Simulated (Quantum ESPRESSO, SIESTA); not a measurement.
## zincblende GaSb: electronic free energy of the static lattice less the lowest against volume, fitted and tested on a withheld row

System: zincblende GaSb, 1 Ga and 1 Sb in the cell, space group F-43m.

Method: Kohn-Sham DFT, PBEsol, GBRV 1.5 ultrasoft pseudopotentials, plane waves (Quantum ESPRESSO 7.5). Settings shared by all rows: setting pp gbrv-pbesol-1.5, setting xc PBEsol, setting ecut 45, setting ecutrho 270, setting stress on, setting alpha 0.7, setting mix plain, setting width 0.01, setting sym 1, setting ε 1.00e-8, setting k (6, 6, 6), 6×6×6 k-mesh.

Each row is one run; the cell is scaled evenly and the fractional positions agree within 0.0002.

Computed values, one withheld (times on 2 MPI ranks of Intel Xeon at 2.60GHz (Ice Lake), shared host):

```
volume (Å³/atom)  electronic free energy of the static lattice less the lowest (meV/atom)   time
          27.674                                                                        ?  9.9 s
          28.275                                                                     0.25   10 s
          28.877                                                                     0.00   10 s
          29.479                                                                     3.60   11 s
           30.08                                                                    10.64   11 s
          30.682                                                                    20.61   11 s
          31.284                                                                    33.25   11 s
          31.885                                                                    48.41   13 s
          32.487                                                                    65.59   13 s
```

Choose a law, fit it, and give the withheld electronic free energy of the static lattice less the lowest (volume = 27.674 Å³/atom).

**Law.** Energy against volume follows the Birch–Murnaghan form, which is a polynomial in the Eulerian strain: third order, a cubic in t = (V/30.08)^(−2/3) − 1. In symbols, E = c0 + c1 t + c2 t² + c3 t³, with electronic free energy of the static lattice less the lowest in meV/atom.

**Fit.** Least squares on 8 rows gives c0 = 10.5937, c1 = -641.415, c2 = 9284.85 and c3 = 2558.77.

```
volume (Å³/atom)          t  computed     fit  computed − fit
          28.275   0.042118      0.25   0.240           0.010
          28.877   0.027584      0.00   0.019          -0.019
          29.479   0.013546      3.60   3.615          -0.015
           30.08          0     10.64  10.594           0.046
          30.682  -0.013124     20.61  20.605           0.005
          31.284  -0.025825     33.25  33.306          -0.056
          31.885  -0.038105     48.41  48.375           0.035
          32.487  -0.050025     65.59  65.596          -0.006
```

The slope vanishes at t = 0.03406, so the minimum lies at V = 30.08 × (1 + t)^(−3/2) = 28.61 Å³/atom. There B = V d²E/dV² = (4/9)(1 + t)² (d²E/dt²) / V = 50.8 GPa.

**Prediction.** At volume = 27.674 Å³/atom, t = 0.057152, so the law predicts 4.741 meV/atom. The computed value is 4.28 meV/atom, 0.461 below the prediction. The row lies beyond the fitted rows, so this is an extrapolation. The miss is 15 times the rms residual of the fit, 0.030.

So the prediction fails: the law follows the fitted rows but not this one.

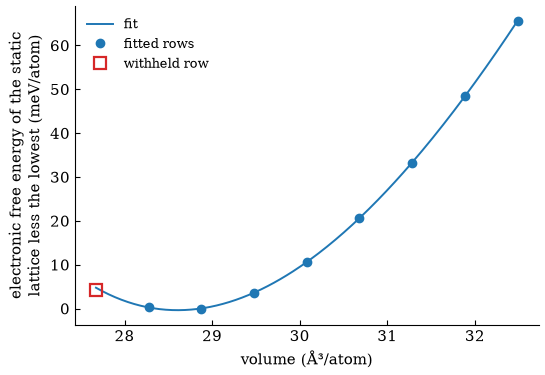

The rows, the fitted law and the withheld row.

[Logs are printed without paths, hosts, clocks, repeated set-up lines and the standing remarks that a program may print on its own settings, such as how far it seeks lower states.]

[Hosts, paths, dates, database ids (printed as entryN), source tags and the programs' standing remarks are cut or masked in the printed files.]
